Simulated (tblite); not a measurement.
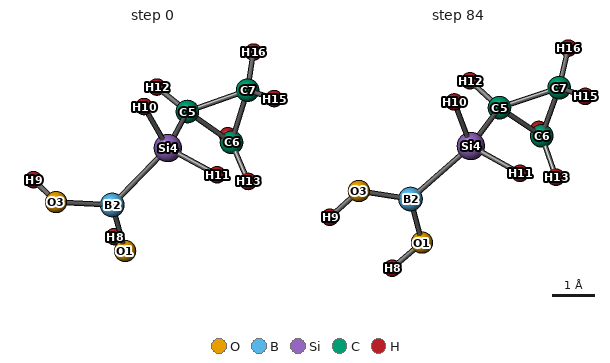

The structure of C3H9BO2Si before (left) and after (right) a relaxation, at one scale.

The picture is a ball-and-stick view, seen from a free direction.

All numbers below come from GFN2-xTB geometry optimisation, gas phase in tblite. 

### Describe what moved and what it gained.

The atom that moves furthest after the best rigid fit is an H atom (1.17 Å). By element the largest moves are H 1.17 Å, O 0.36 Å, B 0.27 Å, C 0.21 Å, Si 0.12 Å. Among the contacts that change: B–O 1.475 → 1.355 Å, C–H 1.124 → 1.080 Å, B–Si 1.938 → 1.972 Å, H–O 0.991 → 0.961 Å. Among the angles between lasting bonds that change: B–O–H 104.4° → 118.1°, B–O–H 104.8° → 118.1°, H–C–H 122.3° → 113.5°. Among other motions, torsion angles change about B–O by about 90°, B–O by about 90°. Over 84 geometry steps the energy falls by 173.1 kJ/mol.

Timing: the GFN2-xTB geometry optimisation behind this (16 atoms in its input) took 0.89 s of wall time on one thread of Arm Neoverse N1, with a peak memory of 0.18 GiB. The host was shared with other jobs, which can slow a run.
